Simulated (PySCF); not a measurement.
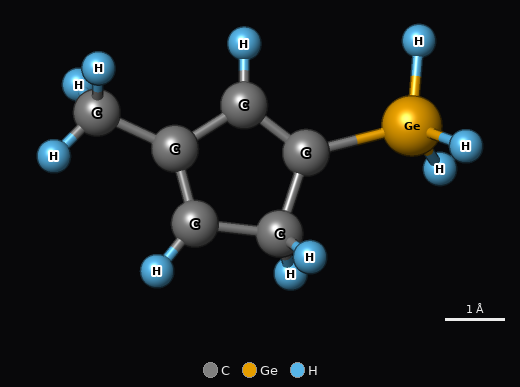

Figure 1. The starting structure (ball-and-stick view, seen at a tilt). Sticks mark near contacts. Bond lengths as drawn: C–C 1.34 to 1.50 Å, C–Ge 1.93 Å, C–H 1.08 to 1.09 Å and Ge–H 1.49 to 1.50 Å.

## Geometry relaxation of C6H10Ge

The run: geometry relaxation of C6H10Ge. Method and program: B3LYP-D3(BJ)/def2-SVP geometry optimisation from the GFN2-xTB point and Hessian, gas phase (PySCF 2.14.0).

### What the program printed
```
step      E/eV     max force
  0    -62892.66150   0.9707
  1    -62892.79015   0.1533
  2    -62892.79265   0.0233
  3    -62892.79265   0.0230
  4    -62892.79276   0.0090
```

### Trajectory as extended XYZ (Å, eV, eV/Å), 5 frames, from step=0 to step=4
```
17
Properties=species:S:1:pos:R:3:forces:R:3 step=0 energy=-62892.66150
C    -2.3692   -0.9064    2.8650    0.3310   0.1780  -0.1110
C    -1.3618   -0.0540    2.1732   -0.3580  -0.4170   0.3790
C    -1.6836    0.8249    1.0657   -0.1420   0.1390  -0.2060
C    -0.5807    1.4703    0.6424    0.3230   0.5410  -0.5290
Ge   -0.4370    2.7529   -0.7915   -0.0590  -0.4090   0.4520
C     0.5755    1.0278    1.4892   -0.3280  -0.1000   0.0190
C    -0.0476    0.0548    2.4296    0.4330   0.0420   0.0780
H    -2.8313   -1.5946    2.1575   -0.2630  -0.3130  -0.2250
H    -1.9047   -1.4813    3.6623    0.0910  -0.2680   0.3350
H    -3.1584   -0.2873    3.2912   -0.3850   0.1740   0.1970
H    -2.6741    0.9302    0.6552   -0.5270   0.0670  -0.2280
H     1.3607    0.5682    0.8835    0.3820  -0.1410  -0.2200
H    -1.7629    2.9748   -1.4371   -0.8980   0.0840  -0.3590
H     0.5244    2.2950   -1.8433    0.6020  -0.3550  -0.6090
H     0.0700    4.0717   -0.2977    0.3100   0.7860   0.3810
H     1.0319    1.8713    2.0137    0.2620   0.3290   0.1880
H     0.5085   -0.4646    3.1891    0.2270  -0.3390   0.4590
17
Properties=species:S:1:pos:R:3:forces:R:3 step=1 energy=-62892.79015
C    -2.3780   -0.9095    2.8638   -0.0420  -0.0350   0.0320
C    -1.3590   -0.0581    2.1791    0.0040  -0.0090   0.0110
C    -1.6652    0.8390    1.0546   -0.0940   0.0260  -0.0560
C    -0.5484    1.4853    0.6355    0.0000   0.0430  -0.0500
Ge   -0.4443    2.7686   -0.8119    0.0010   0.0810  -0.0970
C     0.5978    1.0224    1.5038    0.0990   0.0460  -0.0240
C    -0.0356    0.0444    2.4471    0.0360  -0.0410   0.0590
H    -2.8520   -1.6086    2.1543   -0.0130  -0.0130  -0.0060
H    -1.9317   -1.4986    3.6775    0.0030  -0.0120   0.0140
H    -3.1875   -0.2933    3.2905   -0.0160   0.0020   0.0070
H    -2.6657    0.9538    0.6305   -0.0180   0.0050  -0.0110
H     1.4038    0.5598    0.9024    0.0100   0.0040   0.0020
H    -1.8586    2.9496   -1.4231    0.1400  -0.0170   0.0600
H     0.5332    2.2825   -1.9184   -0.0870   0.0450   0.0950
H     0.0728    4.1423   -0.3009   -0.0460  -0.1160  -0.0470
H     1.0729    1.8683    2.0368    0.0110   0.0000  -0.0020
H     0.5051   -0.4942    3.2264    0.0120  -0.0070   0.0120
17
Properties=species:S:1:pos:R:3:forces:R:3 step=2 energy=-62892.79265
C    -2.3794   -0.9088    2.8714   -0.0150  -0.0110   0.0020
C    -1.3609   -0.0578    2.1797    0.0050   0.0010   0.0010
C    -1.6716    0.8425    1.0549   -0.0040   0.0030  -0.0060
C    -0.5532    1.4859    0.6316   -0.0050  -0.0060   0.0070
Ge   -0.4423    2.7714   -0.8123    0.0080   0.0210  -0.0060
C     0.5984    1.0194    1.4947    0.0130   0.0090   0.0000
C    -0.0348    0.0410    2.4419   -0.0010  -0.0050   0.0060
H    -2.8628   -1.6049    2.1640    0.0040   0.0050   0.0050
H    -1.9287   -1.5023    3.6802   -0.0010   0.0020  -0.0020
H    -3.1839   -0.2913    3.3069    0.0030  -0.0020  -0.0010
H    -2.6740    0.9604    0.6347    0.0050   0.0000   0.0010
H     1.4003    0.5549    0.8891   -0.0020   0.0030   0.0020
H    -1.8368    2.9297   -1.4528    0.0090  -0.0040   0.0080
H     0.5643    2.3028   -1.8886   -0.0080   0.0050   0.0030
H     0.0370    4.1475   -0.2916   -0.0060  -0.0190  -0.0100
H     1.0795    1.8635    2.0257   -0.0030  -0.0060  -0.0040
H     0.5086   -0.5002    3.2186   -0.0020   0.0030  -0.0040
17
Properties=species:S:1:pos:R:3:forces:R:3 step=3 energy=-62892.79265
C    -2.3788   -0.9160    2.8639    0.0020   0.0080   0.0030
C    -1.3601   -0.0589    2.1786    0.0000   0.0010  -0.0030
C    -1.6685    0.8382    1.0501    0.0100   0.0000   0.0070
C    -0.5511    1.4879    0.6339    0.0000  -0.0060   0.0040
Ge   -0.4418    2.7694   -0.8142   -0.0030  -0.0210  -0.0090
C     0.5977    1.0302    1.5057   -0.0080  -0.0100  -0.0030
C    -0.0363    0.0486    2.4500   -0.0030   0.0030  -0.0050
H    -2.8477   -1.6199    2.1550    0.0000  -0.0010  -0.0010
H    -1.9313   -1.5012    3.6806   -0.0010   0.0020  -0.0040
H    -3.1936   -0.3037    3.2876    0.0060  -0.0030  -0.0030
H    -2.6686    0.9500    0.6228    0.0030   0.0000   0.0020
H     1.4074    0.5705    0.9067   -0.0040   0.0010   0.0030
H    -1.8515    2.9754   -1.4036   -0.0050   0.0010  -0.0020
H     0.5058    2.2693   -1.9291    0.0000   0.0000   0.0050
H     0.1043    4.1234   -0.3104    0.0060   0.0210   0.0060
H     1.0688    1.8780    2.0391    0.0000   0.0030   0.0010
H     0.5050   -0.4875    3.2314   -0.0020   0.0020  -0.0020
17
Properties=species:S:1:pos:R:3:forces:R:3 step=4 energy=-62892.79276
C    -2.3795   -0.9125    2.8664    0.0030   0.0000   0.0000
C    -1.3601   -0.0583    2.1791   -0.0010   0.0000  -0.0010
C    -1.6687    0.8405    1.0524    0.0010  -0.0010   0.0010
C    -0.5506    1.4870    0.6335    0.0000   0.0010   0.0000
Ge   -0.4423    2.7700   -0.8135   -0.0040  -0.0040   0.0050
C     0.5989    1.0252    1.5018   -0.0010   0.0000   0.0000
C    -0.0354    0.0451    2.4470    0.0010   0.0000   0.0000
H    -2.8554   -1.6116    2.1574    0.0000  -0.0010  -0.0010
H    -1.9310   -1.5027    3.6788    0.0000   0.0000   0.0000
H    -3.1889   -0.2976    3.2959   -0.0010   0.0010   0.0010
H    -2.6695    0.9553    0.6278    0.0000   0.0000   0.0000
H     1.4054    0.5633    0.9004    0.0000   0.0000   0.0000
H    -1.8468    2.9527   -1.4227   -0.0050   0.0000  -0.0020
H     0.5297    2.2843   -1.9124    0.0060  -0.0030  -0.0060
H     0.0735    4.1351   -0.3048    0.0020   0.0060   0.0030
H     1.0742    1.8713    2.0344    0.0000   0.0000   0.0000
H     0.5063   -0.4934    3.2264    0.0000   0.0000   0.0000
```

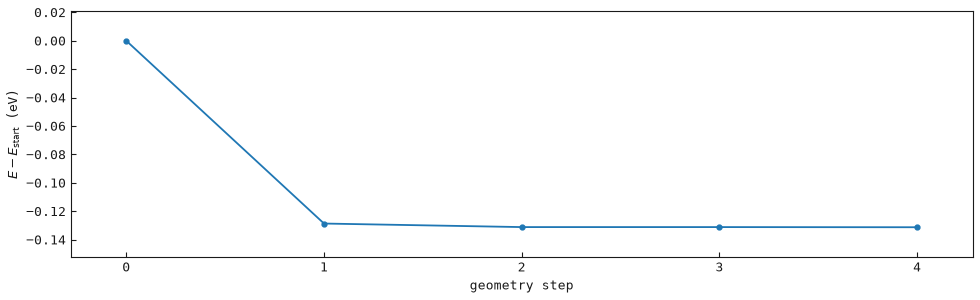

Figure 2. Progress of the relaxation, step by step (steps are counted from 0).

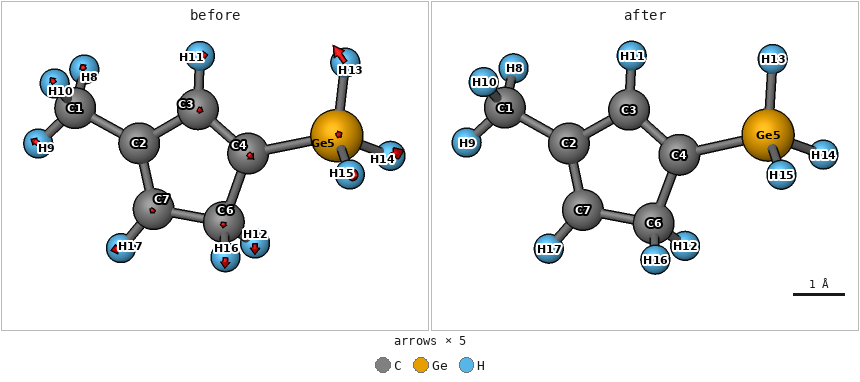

Figure 3. Before (left) and after (right) the relaxation, at one scale (ball-and-stick view, seen at a tilt). The red arrows give the displacements, magnified 5 times. The energy falls by 0.131 eV in 4 geometry steps. The largest force component goes from 0.9 to 0.006 eV/Å. The largest move after the best rigid fit is that of H13, 0.088 Å. Largest moves by element: H 0.088 Å, C 0.036 Å, Ge 0.028 Å. Among the contacts that change: Ge5–H13 1.491 → 1.542 Å, Ge5–H14 1.497 → 1.545 Å, C2–C3 1.450 → 1.474 Å, C3–H11 1.077 → 1.093 Å. Among the angles that change: Ge5–C4–C6 123.9° → 126.1°. (Atoms are counted from 1 in the order of the input.)

The run was set up as follows.

### Input file
```
{"job": {"xc": "B3LYP", "basis": "def2-SVP", "kind": "refine"}, "charge": 0, "multiplicity": 1}
C     -2.369227    -0.906357     2.864959
C     -1.361830    -0.053984     2.173160
C     -1.683632     0.824944     1.065746
C     -0.580678     1.470339     0.642393
Ge    -0.437024     2.752871    -0.791512
C      0.575455     1.027800     1.489225
C     -0.047642     0.054838     2.429603
H     -2.831322    -1.594604     2.157550
H     -1.904699    -1.481340     3.662276
H     -3.158401    -0.287284     3.291175
H     -2.674124     0.930229     0.655176
H      1.360736     0.568156     0.883483
H     -1.762851     2.974769    -1.437080
H      0.524397     2.295037    -1.843288
H      0.070008     4.071693    -0.297666
H      1.031949     1.871294     2.013725
H      0.508548    -0.464593     3.189098
```

The first line tells a small driver script what to run in PySCF; the rest is the geometry in Å.

Launch command:
```bash
OMP_NUM_THREADS=1 python <driver script> task.json out
```

### Results in brief

- outcome: converged
- total energy: −2311.267523 hartree
- hardware: 1 CPU thread, shared host
- wall time: 1.7 min
- peak memory: 0.67 GiB

Hardware: one thread of Arm Neoverse V1. The machine was shared with other jobs.
